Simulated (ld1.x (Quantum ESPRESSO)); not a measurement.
# Lu: generating and testing an ultrasoft potential

Do these settings give a usable potential? It is generated, then checked for transferability, scattering, ghosts and hardness.

The numbers are computed with ld1.x (Quantum ESPRESSO) 7.5 (PBEsol, scalar-relativistic, spin-unpolarised reference atom).

## 1. Starting point

The settings as typed:

- element: lutetium (Lu, Z = 71)
- type: ultrasoft
- frozen core: [Kr] 4d10
- valence charge: 25
- reference configuration: 4f14 5s2 5p6 5d1 6s2 6p0
- partial waves: 5s (bound): rcut 1.65, rcutus 2.00 bohr; 6s (bound): rcut 1.65, rcutus 2.00 bohr; 5p (bound): rcut 1.90, rcutus 2.05 bohr; 6p (bound, empty): rcut 1.90, rcutus 2.05 bohr; 5d (bound): rcut 2.05, rcutus 2.20 bohr; 5d channel at 0.8 Ry: rcut 2.05, rcutus 2.20 bohr; 4f (bound): rcut 1.00, rcutus 1.05 bohr; 4f channel at 0.45 Ry: rcut 1.00, rcutus 1.05 bohr
- local potential: all-electron potential smoothed inside 1.65 bohr (lloc = -1)
- core correction: Bessel-smoothed model core inside 0.70 bohr
- augmentation charge: PSQ, inside the norm-conserving radii

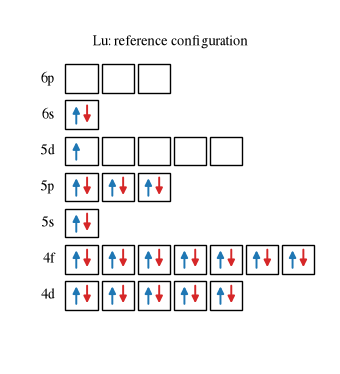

The outer shells as boxes. The arrows follow Hund's rule for the drawing; the calculation itself is spin-unpolarised.

The nodes and maxima of the atom's own shells, from an earlier all-electron run, set the scale for the radii.

All-electron outer shells of the reference configuration (PBEsol, scalar-relativistic, ld1.x):

| shell | level (eV) | outermost node (bohr) | outermost maximum (bohr) |
| --- | --- | --- | --- |
| 4p | -357.81 | 0.25 | 0.47 |
| 4d | -191.76 | 0.23 | 0.48 |
| 5s | -61.09 | 0.57 | 1.04 |
| 5p | -31.68 | 0.61 | 1.19 |
| 4f | -9.65 | – | 0.47 |
| 6s | -4.67 | 1.41 | 3.04 |
| 5d | -1.77 | 0.68 | 1.84 |
| 6p | -1.32 | 1.73 | 4.26 |

## 2. Generating the potential

Lu.in reads:

```
 &input
   title='Lu', zed=71., rel=1, dft='PBESOL', iswitch=3,
   config='[Xe] 4f14 5d1 6s2 6p0',
   nld=4, rlderiv=2.40, eminld=-6.0, emaxld=5.0, deld=0.02
 /
 &inputp
   pseudotype=3, tm=.true., lloc=-1, rcloc=1.65,
   nlcc=.true., new_core_ps=.true., rcore=0.70,
   which_augfun='PSQ', rmatch_augfun_nc=.true.,
   file_pseudopw='Lu.UPF', file_wfcaegen='ae.wfc', file_wfcncgen='nc.wfc', file_beta='beta', file_chi='chi', file_wfcusgen='us.wfc'
 /
8
5S  1  0   2.00   0.00  1.65  2.00  0.0
6S  2  0   2.00   0.00  1.65  2.00  0.0
5P  2  1   6.00   0.00  1.90  2.05  0.0
6P  3  1   0.00   0.00  1.90  2.05  0.0
5D  3  2   1.00   0.00  2.05  2.20  0.0
5D  3  2   0.00   0.80  2.05  2.20  0.0
4F  4  3  14.00   0.00  1.00  1.05  0.0
4F  4  3   0.00   0.45  1.00  1.05  0.0
 &test
   configts(1)='4f14 5s2 5p6 5d1 6s2 6p0'
 /
```

Run with:

```
ld1.x < Lu.in > Lu.out
```

What the program wrote to Lu.out (without the banner and most projector matrices):

```text
     Program LD1 v.7.5
     --------------------------- All-electron run ----------------------------

     Lu
     scalar relativistic calculation

     atomic number is 71.00
     dft =PBESOL   lsd =0 sic =0 latt =0  beta=0.20 tr2=1.0E-14
     Exchange-correlation= PBESOL
                           (   1   4  10   8   0   0   0)
     mesh =1271 r(mesh) = 100.71756 a.u. xmin = -7.00 dx = 0.01250
     1 Ry =  13.60569312 eV, c = 137.03599908

     n l     nl                  e(Ry)          e(Ha)          e(eV)
     1 0     1S 1( 2.00)     -4646.7559     -2323.3779    -63222.3348
     2 0     2S 1( 2.00)      -791.0084      -395.5042    -10762.2176
     2 1     2P 1( 6.00)      -695.9169      -347.9585     -9468.4322
     3 0     3S 1( 2.00)      -179.2431       -89.6216     -2438.7273
     3 1     3P 1( 6.00)      -150.7136       -75.3568     -2050.5628
     4 0     4S 1( 2.00)       -35.6600       -17.8300      -485.1794
     4 1     4P 1( 6.00)       -26.2987       -13.1493      -357.8118
     3 2     3D 1(10.00)      -116.4633       -58.2317     -1584.5642
     5 0     5S 1( 2.00)        -4.4897        -2.2448       -61.0853
     5 1     5P 1( 6.00)        -2.3283        -1.1642       -31.6787
     4 2     4D 1(10.00)       -14.0943        -7.0472      -191.7629
     4 3     4F 1(14.00)        -0.7094        -0.3547        -9.6518
     5 2     5D 1( 1.00)        -0.1299        -0.0650        -1.7675
     6 0     6S 1( 2.00)        -0.3436        -0.1718        -4.6756
     6 1     6P 1( 0.00)        -0.0970        -0.0485        -1.3193

     final scf error:  1.9E-15 reached in  34 iterations

     Etot =  -29117.769752 Ry,  -14558.884876 Ha, -396167.439666 eV

     Ekin =   31818.618912 Ry,   15909.309456 Ha,  432914.364518 eV
     Encl =  -71767.991384 Ry,  -35883.995692 Ha, -976453.266828 eV
     Eh   =   11422.952952 Ry,    5711.476476 Ha,  155417.192423 eV
     Exc  =    -591.350232 Ry,    -295.675116 Ha,   -8045.729779 eV

     normalization and overlap integrals

     s(1S/1S) =  1.000000  <r> =   0.0193  <r2> =    0.0005  r(max) =   0.0121
     s(2S/2S) =  1.000000  <r> =   0.0818  <r2> =    0.0079  r(max) =   0.0689
     s(2P/2P) =  1.000000  <r> =   0.0729  <r2> =    0.0065  r(max) =   0.0564
     s(3S/3S) =  1.000000  <r> =   0.2127  <r2> =    0.0517  r(max) =   0.1969
     s(3P/3P) =  1.000000  <r> =   0.2124  <r2> =    0.0523  r(max) =   0.1920
     s(4S/4S) =  1.000000  <r> =   0.4780  <r2> =    0.2581  r(max) =   0.4437
     s(4P/4P) =  1.000000  <r> =   0.5080  <r2> =    0.2937  r(max) =   0.4664
     s(3D/3D) =  1.000000  <r> =   0.1925  <r2> =    0.0435  r(max) =   0.1572
     s(5S/5S) =  1.000000  <r> =   1.1709  <r2> =    1.5449  r(max) =   1.0380
     s(5P/5P) =  1.000000  <r> =   1.3946  <r2> =    2.2185  r(max) =   1.1910
     s(4D/4D) =  1.000000  <r> =   0.5477  <r2> =    0.3483  r(max) =   0.4782
     s(4F/4F) =  1.000000  <r> =   0.7247  <r2> =    0.7013  r(max) =   0.4664
     s(5D/5D) =  1.000000  <r> =   2.9076  <r2> =   10.8458  r(max) =   1.8447
     s(6S/6S) =  1.000000  <r> =   3.6304  <r2> =   15.0329  r(max) =   3.0414
     s(6P/6P) =  1.000000  <r> =   5.3330  <r2> =   33.1609  r(max) =   4.2623

     ------------------------ End of All-electron run ------------------------

     --------------------- Generating US pseudopotential ---------------------

      Generating local potential from pseudized AE potential:
      Matching radius rcloc =   1.6500

      Local pseudo, rcloc= 1.669 Estimated cut-off energy=     8.98 Ry

      Computing core charge for nlcc:

       r > 0.70 : true rho core
      Core charge pseudized with two Bessel functions
      Integrated core pseudo-charge :  26.57
      Wfc-us  5S rcutus= 1.988  Estimated cut-off energy=    14.12 Ry
      Wfc-us  6S rcutus= 1.988  Estimated cut-off energy=    28.65 Ry
      Wfc-us  5P rcutus= 2.039  Estimated cut-off energy=    20.21 Ry
      Wfc-us  6P rcutus= 2.039  Estimated cut-off energy=    36.21 Ry
      Wfc-us  5D rcutus= 2.197  Estimated cut-off energy=    23.24 Ry
      Wfc-us  5D rcutus= 2.197  Estimated cut-off energy=    26.55 Ry
      Wfc-us  4F rcutus= 1.038  Estimated cut-off energy=   147.15 Ry
      Wfc-us  4F rcutus= 1.038  Estimated cut-off energy=   162.02 Ry

     Q pseudized with Bessel functions
     Expected ecutrho=     602.5874 due to l1=  2   l2=  3

     ------------------- End of pseudopotential generation -------------------

     [... the all-electron block is printed once more ...]


     Computing logarithmic derivative in   2.41353
     Computing logarithmic derivative in   2.41353
     Computing the partial wave expansion
     R is outside the sphere for l=    0 j= 0.00
     R is outside the sphere for l=    0 j= 0.00
     R is outside the sphere for l=    1 j= 0.00
     R is outside the sphere for l=    1 j= 0.00
     R is outside the sphere for l=    2 j= 0.00
     R is outside the sphere for l=    2 j= 0.00
     R is outside the sphere for l=    3 j= 0.00
     R is outside the sphere for l=    3 j= 0.00

     ---------------------- Testing the pseudopotential ----------------------

     Lu
     scalar relativistic calculation

     atomic number is 71.00   valence charge is 25.00
     dft =PBESOL   lsd =0 sic =0 latt =0  beta=0.20 tr2=1.0E-14
     mesh =1271 r(mesh) = 100.71756 xmin = -7.00 dx = 0.01250

     n l     nl             e AE (Ry)        e PS (Ry)    De AE-PS (Ry)
     4 3     4F   1(14.00)       -0.70939       -0.70929       -0.00011
     1 0     5S   1( 2.00)       -4.48969       -4.48964       -0.00004
     2 1     5P   1( 6.00)       -2.32834       -2.32832       -0.00003
     3 2     5D   1( 1.00)       -0.12991       -0.12990       -0.00001
     2 0     6S   1( 2.00)       -0.34365       -0.34364       -0.00001
     3 1     6P   1( 0.00)       -0.09697       -0.09697        0.00000

     eps = 3.4E-15  iter =  6

     Etot =  -29117.769752 Ry,  -14558.884876 Ha, -396167.439666 eV
     Etotps =  -691.004124 Ry,    -345.502062 Ha,   -9401.590056 eV

     Ekin =     191.086725 Ry,      95.543362 Ha,    2599.867336 eV
     Encl =   -1261.791348 Ry,    -630.895674 Ha,  -17167.545860 eV
     Ehrt =     552.177100 Ry,     276.088550 Ha,    7512.752174 eV
     Ecxc =    -191.698054 Ry,     -95.849027 Ha,   -2608.184901 eV
     (Ecc =    -112.876686 Ry,     -56.438343 Ha,   -1535.765549 eV)
     Epseu=      19.221453 Ry,       9.610727 Ha,     261.521195 eV

     ---------------------- End of pseudopotential test ----------------------
```

Wall time 2.2 s (1 thread of Neoverse-V2, shared host). (Generation and the later configuration tests together.)

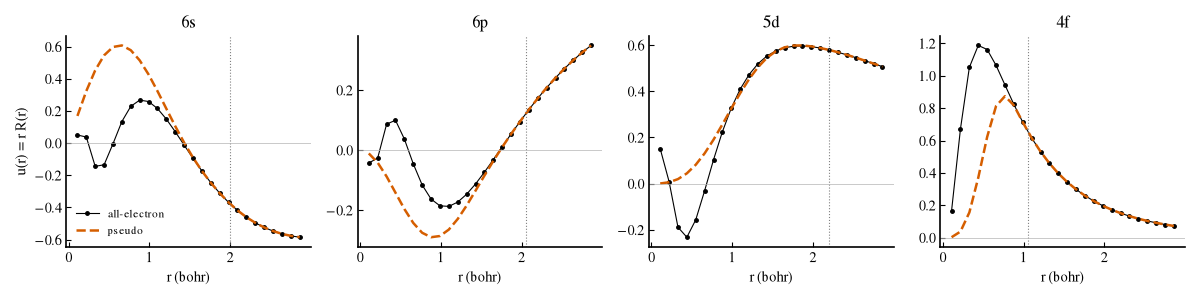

Bound waves of the atom and their pseudo partners (6s, 6p, 5d, 4f), with the matching radii dotted. The curves join 26 sampled radii, too few to resolve the innermost nodes.

## 3. Testing the new file in other configurations

Lu.test.in reads:

```
 &input
   title='Lu', zed=71., rel=1, dft='PBESOL', iswitch=2,
   config='[Xe] 4f14 5d1 6s2 6p0'
 /
 &test
   file_pseudo='Lu.UPF', nconf=8,
   configts(1)='4f14 5s2 5p6 5d1 6s2 6p0',
   configts(2)='4f14 5s2 5p6 5d1 6s1 6p0',
   configts(3)='4f14 5s2 5p6 5d1 6s0 6p0',
   configts(4)='4f14 5s2 5p6 5d0 6s0 6p0',
   configts(5)='4f14 5s2 5p6 5d2 6s0 6p0',
   configts(6)='4f13 5s2 5p6 5d0 6s0 6p0',
   configts(7)='4f14 5s2 5p6 5d1 6s1.5 6p0',
   configts(8)='4f14 5s1 5p6 5d1 6s2 6p0'
 /
```

Run with:

```
ld1.x < Lu.test.in > Lu.test.out
```

Lu.test.out, the pseudopotential blocks, each with the warnings that came before it:

```text
     ---------------------- Testing the pseudopotential ----------------------

     Lu
     scalar relativistic calculation

     atomic number is 71.00   valence charge is 25.00
     dft =PBESOL   lsd =0 sic =0 latt =0  beta=0.20 tr2=1.0E-14
     mesh =1271 r(mesh) = 100.71756 xmin = -7.00 dx = 0.01250

     n l     nl             e AE (Ry)        e PS (Ry)    De AE-PS (Ry)
     4 3     4F   1(14.00)       -0.70939       -0.70929       -0.00011
     1 0     5S   1( 2.00)       -4.48969       -4.48964       -0.00004
     2 1     5P   1( 6.00)       -2.32834       -2.32832       -0.00003
     3 2     5D   1( 1.00)       -0.12991       -0.12990       -0.00001
     2 0     6S   1( 2.00)       -0.34365       -0.34364       -0.00001
     3 1     6P   1( 0.00)       -0.09697       -0.09697        0.00000

     eps = 3.2E-15  iter =  6

     Etot =  -29117.769752 Ry,  -14558.884876 Ha, -396167.439666 eV
     Etotps =  -691.004124 Ry,    -345.502062 Ha,   -9401.590056 eV

     Ekin =     191.086725 Ry,      95.543362 Ha,    2599.867336 eV
     Encl =   -1261.791348 Ry,    -630.895674 Ha,  -17167.545860 eV
     Ehrt =     552.177100 Ry,     276.088550 Ha,    7512.752174 eV
     Ecxc =    -191.698054 Ry,     -95.849027 Ha,   -2608.184901 eV
     (Ecc =    -112.876686 Ry,     -56.438343 Ha,   -1535.765549 eV)
     Epseu=      19.221453 Ry,       9.610727 Ha,     261.521195 eV

     ---------------------- End of pseudopotential test ----------------------

     ---------------------- Testing the pseudopotential ----------------------

     Lu
     [...]
     n l     nl             e AE (Ry)        e PS (Ry)    De AE-PS (Ry)
     4 3     4F   1(14.00)       -1.20411       -1.21806        0.01395  !
     1 0     5S   1( 2.00)       -4.98515       -4.98545        0.00030
     2 1     5P   1( 6.00)       -2.82377       -2.82220       -0.00156
     3 2     5D   1( 1.00)       -0.58079       -0.57929       -0.00151
     2 0     6S   1( 1.00)       -0.75168       -0.75380        0.00212
     3 1     6P   1( 0.00)       -0.44006       -0.43883       -0.00122

     eps = 8.4E-15  iter = 10

     Etot =  -29117.226674 Ry,  -14558.613337 Ha, -396160.050714 eV
     Etotps =  -690.460086 Ry,    -345.230043 Ha,   -9394.188047 eV
     dEtot_ae =       0.543078 Ry
     dEtot_ps =       0.544038 Ry,   Delta E=      -0.000960 Ry

     [...]
     ---------------------- End of pseudopotential test ----------------------

     Warning: n=4, l=3 expected 0 nodes, found 1
     ---------------------- Testing the pseudopotential ----------------------

     Lu
     [...]
     n l     nl             e AE (Ry)        e PS (Ry)    De AE-PS (Ry)
     4 3     4F   1(14.00)       -1.78859       -1.84824        0.05965  !
     1 0     5S   1( 2.00)       -5.57150       -5.58029        0.00879  !
     2 1     5P   1( 6.00)       -3.40712       -3.40863        0.00152
     3 2     5D   1( 1.00)       -1.10342       -1.10213       -0.00129
     2 0     6S   1( 0.00)       -1.19811       -1.21307        0.01495  !
     3 1     6P   1( 0.00)       -0.82259       -0.81944       -0.00315

     eps = 6.1E-15  iter = 13

     Etot =  -29116.254984 Ry,  -14558.127492 Ha, -396146.830207 eV
     Etotps =  -689.481433 Ry,    -344.740717 Ha,   -9380.872796 eV
     dEtot_ae =       1.514767 Ry
     dEtot_ps =       1.522690 Ry,   Delta E=      -0.007923 Ry

     [...]
     ---------------------- End of pseudopotential test ----------------------

     ---------------------- Testing the pseudopotential ----------------------

     Lu
     [...]
     n l     nl             e AE (Ry)        e PS (Ry)    De AE-PS (Ry)
     4 3     4F   1(14.00)       -2.66486       -2.74708        0.08222  !
     1 0     5S   1( 2.00)       -6.45114       -6.46744        0.01630  !
     2 1     5P   1( 6.00)       -4.26410       -4.27014        0.00604  !
     3 2     5D   1( 0.00)       -1.84020       -1.83993       -0.00027
     2 0     6S   1( 0.00)       -1.78754       -1.80850        0.02097  !
     3 1     6P   1( 0.00)       -1.32074       -1.31510       -0.00564  !

     eps = 1.1E-15  iter = 12

     Etot =  -29114.792117 Ry,  -14557.396059 Ha, -396126.926885 eV
     Etotps =  -688.019272 Ry,    -344.009636 Ha,   -9360.979076 eV
     dEtot_ae =       2.977634 Ry
     dEtot_ps =       2.984852 Ry,   Delta E=      -0.007217 Ry

     [...]
     ---------------------- End of pseudopotential test ----------------------

     ---------------------- Testing the pseudopotential ----------------------

     Lu
     [...]
     n l     nl             e AE (Ry)        e PS (Ry)    De AE-PS (Ry)
     4 3     4F   1(14.00)       -1.07243       -1.12116        0.04873  !
     1 0     5S   1( 2.00)       -4.84897       -4.85516        0.00620  !
     2 1     5P   1( 6.00)       -2.69669       -2.69713        0.00044
     3 2     5D   1( 2.00)       -0.49899       -0.49828       -0.00072
     2 0     6S   1( 0.00)       -0.69530       -0.70665        0.01135  !
     3 1     6P   1( 0.00)       -0.40277       -0.40106       -0.00171

     eps = 1.1E-15  iter = 14

     Etot =  -29117.042630 Ry,  -14558.521315 Ha, -396157.546669 eV
     Etotps =  -690.268086 Ry,    -345.134043 Ha,   -9391.575747 eV
     dEtot_ae =       0.727122 Ry
     dEtot_ps =       0.736038 Ry,   Delta E=      -0.008916 Ry

     [...]
     ---------------------- End of pseudopotential test ----------------------
```

3 tests gave no usable energy difference (4f13 5s2 5p6 5d0 6s0 6p0; 4f14 5s2 5p6 5d1 6s1.5 6p0; 4f14 5s1 5p6 5d1 6s2 6p0); the test run stopped with "negative rho".

Energies count from the reference configuration 4f14 5s2 5p6 5d1 6s2 6p0; the error is all-electron less pseudo. A star marks tests that logged a warning.

| valence configuration | charge | ΔE all-electron (eV) | error AE − PS (meV) |
| --- | --- | --- | --- |
| 4f14 5s2 5p6 5d1 6s1 6p0 | +1 | 7.389 | -13 |
| 4f14 5s2 5p6 5d1 6s0 6p0 * | +2 | 20.609 | -108 |
| 4f14 5s2 5p6 5d0 6s0 6p0 | +3 | 40.513 | -98 |
| 4f14 5s2 5p6 5d2 6s0 6p0 | +1 | 9.893 | -121 |

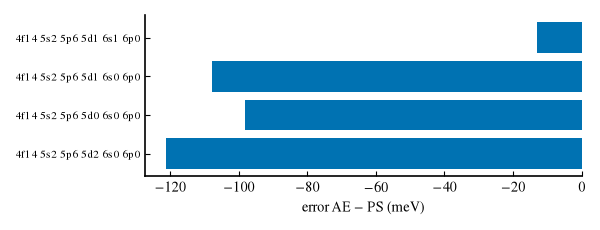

Error of the potential in each test configuration.

## 4. Scattering by logarithmic derivatives

Taken from the files of the generation run. The phase is arctan(r·u′/u) with u = r·R, unwrapped, with energies in Ry. A pole is an energy at which the radial function vanishes at the test radius. The pseudo phase is shifted by a multiple of π to meet the all-electron one at the reference energy. Levels narrower than the energy grid can be missing from the poles. Left out: p, where the overlap operator is not positive , so their phases aren't trusted. The last column is the largest difference on the grid between −1 and +1 Ry.

```tsv
channel	radius (bohr)	reference (Ry)	poles AE	poles PS	window around the reference with phases within 0.05 rad (Ry)	largest difference near zero (rad)
s	2.41	-0.34	-4.38, 4.31	-4.38, 4.35	the whole range	0.001
d	2.41	-0.13	1.23	1.23	below 3.9	0.000
f	2.41	-0.71	-0.67	-0.67	the whole range	0.000
```

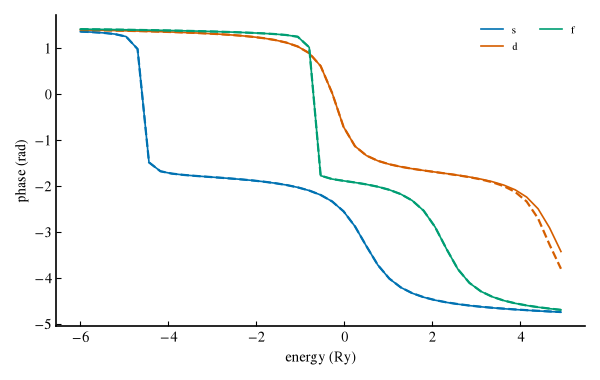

All-electron (solid) and pseudo (dashed) phases against energy.

## 5. Cutoff and ghost test in a Bessel basis

A separate test, outside the generator: the pseudo-atom's Hamiltonian at the reference potential is diagonalised in spherical Bessel functions j_l(qr) that vanish at 20 bohr, with q² up to the cutoff.

No cutoffs are read. The overlap operator is not positive in p (lowest eigenvalue -0.022), so the test is not defined there. The ghost test is not conclusive.

## 6. Results

| quantity | value |
| --- | --- |
| cutoffs | not determined |
| bound ghosts | not determined |
| largest test error (AE − PS) | -121 meV, for 4f14 5s2 5p6 5d2 6s0 6p0 (3 tests unsolved) |
| largest phase difference near zero energy, channels read | 0.001 rad |
| lowest eigenvalue of the overlap (Bessel basis) | -0.022 (p) |
| density cutoff estimated by the generator | 603 Ry |

In words: The overlap operator is not positive definite in p, so a plane-wave run would break down once the basis is large enough. The worst unpolarised test, 4f14 5s2 5p6 5d2 6s0 6p0, is off by 121 meV on 9.9 eV; by total energies transferability rates as poor. The test run broke off, so later configurations gave nothing; the verdict rests on few tests. No cutoffs are read. Ghosts could not be judged. Near zero energy the phases of the channels with partial waves that could be evaluated agree within 0.001 rad.
